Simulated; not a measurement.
```xyz
5
charge 0, multiplicity 2
B    -1.4943   -0.6212    1.8042
C    -0.6587   -0.2759    0.7958
Si    0.3737    0.1554   -0.4514
H     0.5400   -0.6168   -1.7053
H     1.2392    1.3584   -0.4433
```

Describe the molecule in this file.

The molecule is CH2BSi. As SMILES it reads `[B]=C=[SiH2]`. Among its groups: Si–H bond. The point group is C2v. It is an open-shell species. All atoms lie on one plane. Coordination: 1 C linear; 1 Si trigonal planar.

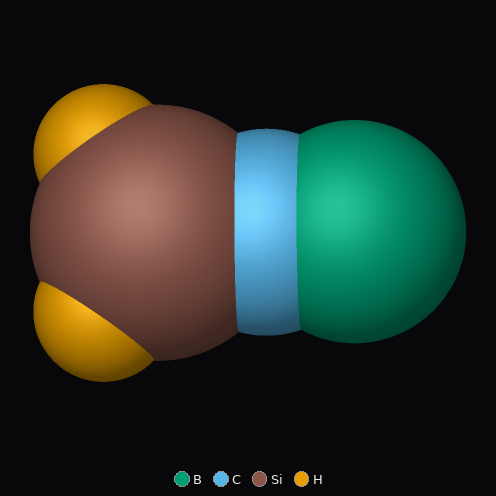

Simulated data, not a measurement (program: the program).

Run time: the B3LYP-D4/def2-TZVPP run behind this (5 atoms in its input) took 3.4 s (wall time) on 2 threads of Arm Neoverse V2. The host was shared with other jobs. The program was a development build.
